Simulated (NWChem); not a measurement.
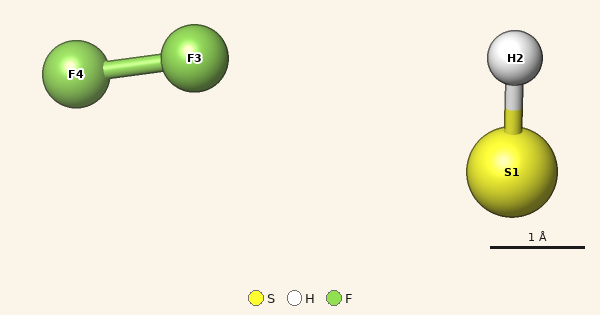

The structure (ball-and-stick view, seen at a tilt; atoms are numbered from 1 in the order of the input).

## Single-point calculation, with input and output: HSF2 (charge −1)

HSF2, charge −1, computed with PBE0/STO-3G, RKS, dispersion D2 (NWChem 7.3.0).

### Input
```
start mymol
memory stack 880 mb heap 220 mb global 1100 mb
charge -1
geometry units angstroms noautosym nocenter noautoz
  S     0.574700   -0.187900    0.295500
  H    -0.574700    0.187900   -0.295500
  F    -1.608110   -3.057740    0.797500
  F    -1.797460   -4.342950    1.249930
end
basis spherical bse
  S library STO-3G
  H library STO-3G
  F library STO-3G
end
dft
  xc pbe0
  disp vdw 2
  grid fine
  convergence energy 1e-08
  iterations 100
  mulliken
  print low
end
task dft energy
```

Run on 1 thread of Intel Xeon (Sapphire Rapids), 16 GiB of memory available, shared host.

Launch command:
```bash
nwchem mymol.nw > mymol.out
```

### What the program printed
```
Northwest Computational Chemistry Package (NWChem) 7.3.0
             --------------------------------------------------------

           Job information
           ---------------

    nwchem branch   = 7.3.0
    use scalapack   = T
    input           = mymol.nw
    prefix          = mymol.
    data base       = ./mymol.db
    status          = startup
    nproc           =        1

           Memory information
           ------------------

    heap     =     28835834 doubles =      220.0 Mbytes
    stack    =    115343359 doubles =      880.0 Mbytes
    global   =    144179200 doubles =     1100.0 Mbytes (distinct from heap & stack)
    total    =    288358393 doubles =     2200.0 Mbytes
    verify   = yes
    hardfail = no

           Directory information
           ---------------------

  0 permanent = .
  0 scratch   = .

                                NWChem Input Module
                                -------------------

 Scaling coordinates for geometry "geometry" by  1.889725989
 (inverse scale =  0.529177249)

                             Geometry "geometry" -> ""
                             -------------------------

 Output coordinates in angstroms (scale by  1.889725989 to convert to a.u.)

  No.       Tag          Charge          X              Y              Z
 ---- ---------------- ---------- -------------- -------------- --------------
    1 S                   16.0000     0.57470000    -0.18790000     0.29550000
    2 H                    1.0000    -0.57470000     0.18790000    -0.29550000
    3 F                    9.0000    -1.60811000    -3.05774000     0.79750000
    4 F                    9.0000    -1.79746000    -4.34295000     1.24993000

      Atomic Mass
      -----------

      S                 31.972070
      H                  1.007825
      F                 18.998400

 Effective nuclear repulsion energy (a.u.)      76.2962990234

            Nuclear Dipole moment (a.u.)
            ----------------------------
        X                 Y               Z
 ---------------- ---------------- ----------------
   -41.6299643298  -131.1936787366    43.1979455716

            XYZ format geometry
            -------------------
     4
 geometry
 S                     0.57470000    -0.18790000     0.29550000
 H                    -0.57470000     0.18790000    -0.29550000
 F                    -1.60811000    -3.05774000     0.79750000
 F                    -1.79746000    -4.34295000     1.24993000

 ==============================================================================
                                internuclear distances
 ------------------------------------------------------------------------------
       center one      |      center two      | atomic units |  angstroms
 ------------------------------------------------------------------------------
    2 H                |   1 S                |     2.54351  |     1.34597
 ------------------------------------------------------------------------------
                         number of included internuclear distances:          1
 ==============================================================================

                      Basis "ao basis" -> "" (spherical)
                      -----
  [basis functions not shown]

 Summary of "ao basis" -> "" (spherical)
 ------------------------------------------------------------------------------
       Tag                 Description            Shells   Functions and Types
 ---------------- ------------------------------  ------  ---------------------
 S                           STO-3G                  5        9   3s2p
 H                           STO-3G                  1        1   1s
 F                           STO-3G                  3        5   2s1p

                                 NWChem DFT Module
                                 -----------------

  Caching 1-el integrals
   Time after variat. SCF:      0.1

     ---------------------------------------------
      Total Density - Mulliken Population Analysis
     ---------------------------------------------

    Atom       Charge   Shell Charges
 -----------   ------   -------------------------------------------------------
    1 S   16    16.95   2.00  2.00  5.98  1.90  5.07
    2 H    1     1.05   1.05
    3 F    9     8.98   2.00  1.95  5.03
    4 F    9     9.02   2.00  1.94  5.08
   Time prior to 1st pass:      0.1

           Memory utilization after 1st SCF pass:
           Heap Space remaining (MW):        0.00                  46
          Stack Space remaining (MW):      115.34           115343108

   convergence    iter        energy       DeltaE   RMS-Dens  Diis-err    time
 ---------------- ----- ----------------- --------- --------- ---------  ------
 d= 0,ls=0.0,diis     1   -590.5089153360 -6.67D+02  1.89D-01  1.31D-01     0.3
 d= 0,ls=0.5,diis     2   -588.9602864222  1.55D+00  1.03D-01  3.62D-01     0.4
 d= 0,ls=0.5,diis     3   -589.8837498863 -9.23D-01  8.45D-02  2.10D+00     0.4
 d= 0,ls=0.5,diis     4   -590.4977730137 -6.14D-01  3.12D-02  1.03D-01     0.5
 d= 0,ls=0.5,diis     5   -590.5384225373 -4.06D-02  1.29D-02  1.05D-02     0.6
  Resetting Diis
 d= 0,ls=0.5,diis     6   -590.5415419104 -3.12D-03  3.80D-03  6.12D-03     0.7
 d= 0,ls=0.5,diis     7   -590.5424860929 -9.44D-04  2.60D-03  1.72D-03     0.7
 d= 0,ls=0.5,diis     8   -590.5428997897 -4.14D-04  4.60D-04  5.01D-05     0.8
 d= 0,ls=0.5,diis     9   -590.5429146000 -1.48D-05  2.67D-04  1.01D-05     0.9
 d= 0,ls=0.5,diis    10   -590.5429192775 -4.68D-06  1.32D-04  3.03D-06     1.0
 d= 0,ls=0.5,diis    11   -590.5429207296 -1.45D-06  9.18D-05  1.81D-06     1.1
 d= 0,ls=0.5,diis    12   -590.5429214933 -7.64D-07  8.07D-05  1.30D-06     1.2
 d= 0,ls=0.5,diis    13   -590.5429220682 -5.75D-07  6.95D-05  9.14D-07     1.3
 d= 0,ls=0.5,diis    14   -590.5429224377 -3.69D-07  7.53D-05  7.53D-07     1.3
 d= 0,ls=0.5,diis    15   -590.5429227818 -3.44D-07  8.96D-05  6.22D-07     1.4
 d= 0,ls=0.5,diis    16   -590.5429231027 -3.21D-07  1.21D-04  5.58D-07     1.5
 d= 0,ls=0.5,diis    17   -590.5429234786 -3.76D-07  1.22D-04  5.06D-07     1.6
 d= 0,ls=0.5,diis    18   -590.5429238406 -3.62D-07  1.42D-04  4.45D-07     1.7
 d= 0,ls=0.5,diis    19   -590.5429242250 -3.84D-07  1.63D-04  3.95D-07     1.8
 d= 0,ls=0.5,diis    20   -590.5429246333 -4.08D-07  1.53D-04  3.46D-07     1.9
 d= 0,ls=0.5,diis    21   -590.5429249911 -3.58D-07  1.48D-04  3.00D-07     1.9
 d= 0,ls=0.5,diis    22   -590.5429253097 -3.19D-07  1.45D-04  2.61D-07     2.0
 d= 0,ls=0.5,diis    23   -590.5429256008 -2.91D-07  1.39D-04  2.25D-07     2.1
 d= 0,ls=0.5,diis    24   -590.5429258594 -2.59D-07  1.28D-04  1.91D-07     2.2
 d= 0,ls=0.5,diis    25   -590.5429260800 -2.21D-07  1.13D-04  1.62D-07     2.3
 d= 0,ls=0.5,diis    26   -590.5429262584 -1.78D-07  1.07D-04  1.40D-07     2.4
 d= 0,ls=0.5,diis    27   -590.5429264152 -1.57D-07  9.74D-05  1.19D-07     2.5
 d= 0,ls=0.5,diis    28   -590.5429265467 -1.31D-07  9.03D-05  1.02D-07     2.6
 d= 0,ls=0.5,diis    29   -590.5429266595 -1.13D-07  8.44D-05  8.79D-08     2.6
 d= 0,ls=0.5,diis    30   -590.5429267572 -9.78D-08  7.79D-05  7.49D-08     2.7
 d= 0,ls=0.5,diis    31   -590.5429268406 -8.33D-08  7.10D-05  6.38D-08     2.8
 d= 0,ls=0.5,diis    32   -590.5429269103 -6.98D-08  6.63D-05  5.50D-08     2.9
 d= 0,ls=0.5,diis    33   -590.5429269708 -6.05D-08  6.13D-05  4.70D-08     3.0
 d= 0,ls=0.5,diis    34   -590.5429270227 -5.18D-08  5.65D-05  4.00D-08     3.1
 d= 0,ls=0.5,diis    35   -590.5429270668 -4.41D-08  5.23D-05  3.40D-08     3.2
 d= 0,ls=0.5,diis    36   -590.5429271046 -3.78D-08  4.74D-05  2.89D-08     3.2
 d= 0,ls=0.5,diis    37   -590.5429271361 -3.15D-08  4.38D-05  2.47D-08     3.3
 d= 0,ls=0.5,diis    38   -590.5429271631 -2.70D-08  3.98D-05  2.11D-08     3.4
 d= 0,ls=0.5,diis    39   -590.5429271855 -2.24D-08  3.76D-05  1.84D-08     3.5
 d= 0,ls=0.5,diis    40   -590.5429272052 -1.97D-08  3.51D-05  1.59D-08     3.6
 d= 0,ls=0.5,diis    41   -590.5429272224 -1.72D-08  3.25D-05  1.36D-08     3.7
 d= 0,ls=0.5,diis    42   -590.5429272371 -1.47D-08  2.99D-05  1.16D-08     3.8
 d= 0,ls=0.5,diis    43   -590.5429272496 -1.25D-08  2.75D-05  9.88D-09     3.9
 d= 0,ls=0.5,diis    44   -590.5429272602 -1.06D-08  2.53D-05  8.48D-09     3.9
 d= 0,ls=0.5,diis    45   -590.5429272692 -9.01D-09  2.34D-05  7.29D-09     4.0
 d= 0,ls=0.5,diis    46   -590.5429272770 -7.75D-09  2.19D-05  6.25D-09     4.1
 d= 0,ls=0.5,diis    47   -590.5429272837 -6.68D-09  2.03D-05  5.36D-09     4.2
 d= 0,ls=0.5,diis    48   -590.5429272894 -5.74D-09  1.86D-05  4.58D-09     4.3
 d= 0,ls=0.5,diis    49   -590.5429272943 -4.87D-09  1.72D-05  3.93D-09     4.4
 d= 0,ls=0.5,diis    50   -590.5429272984 -4.17D-09  1.59D-05  3.36D-09     4.5
 d= 0,ls=0.5,diis    51   -590.5429273020 -3.56D-09  1.47D-05  2.88D-09     4.5
 d= 0,ls=0.5,diis    52   -590.5429273051 -3.05D-09  1.37D-05  2.47D-09     4.6
 d= 0,ls=0.5,diis    53   -590.5429273077 -2.63D-09  1.27D-05  2.12D-09     4.7
 d= 0,ls=0.5,diis    54   -590.5429273100 -2.26D-09  1.17D-05  1.81D-09     4.8
 d= 0,ls=0.5,diis    55   -590.5429273119 -1.93D-09  1.07D-05  1.55D-09     4.9
 d= 0,ls=0.5,diis    56   -590.5429273135 -1.64D-09  9.98D-06  1.33D-09     5.0

         Total DFT energy =     -590.542927314919
      One electron energy =     -988.794989274507
           Coulomb energy =      369.468839275076
    Exchange-Corr. energy =      -47.512799035404
 Nuclear repulsion energy =       76.296299023445

    Dispersion correction =       -0.000277303529

 Numeric. integr. density =       35.999998048470

     Total iterative time =      5.0s

     ---------------------------------------------
      Total Density - Mulliken Population Analysis
     ---------------------------------------------

    Atom       Charge   Shell Charges
 -----------   ------   -------------------------------------------------------
    1 S   16    16.68   2.00  2.00  5.97  1.92  4.79
    2 H    1     1.20   1.20
    3 F    9     9.04   2.00  1.98  5.06
    4 F    9     9.08   2.00  1.98  5.11

     -------------------------------------------
      Total Density - Lowdin Population Analysis
     -------------------------------------------

    Atom       Charge   Shell Charges
 -----------   ------   -------------------------------------------------------
    1 S   16    16.69   2.00  2.00  5.95  1.89  4.85
    2 H    1     1.19   1.19
    3 F    9     9.04   2.00  1.97  5.07
    4 F    9     9.08   2.00  1.97  5.12

 Task  times  cpu:        5.0s     wall:        5.0s
 Total times  cpu:        5.1s     wall:        5.1s
```

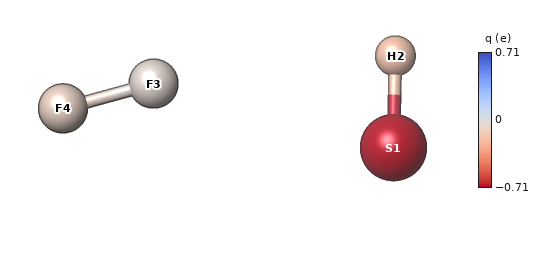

Mulliken charges, as the colour of each atom (ball-and-stick view, seen at a tilt; atoms are numbered from 1 in the order of the input). By element: S −0.68, H −0.20 and F −0.08 to −0.04 e.

### Summary

```json
{"quantity": "outcome", "value": "converged"}
{"quantity": "total energy", "value": "−590.542927 hartree"}
{"quantity": "dispersion energy", "value": "−0.000277 hartree"}
{"quantity": "wall time", "value": "6 s"}
{"quantity": "peak memory", "value": "0.11 GiB"}
```
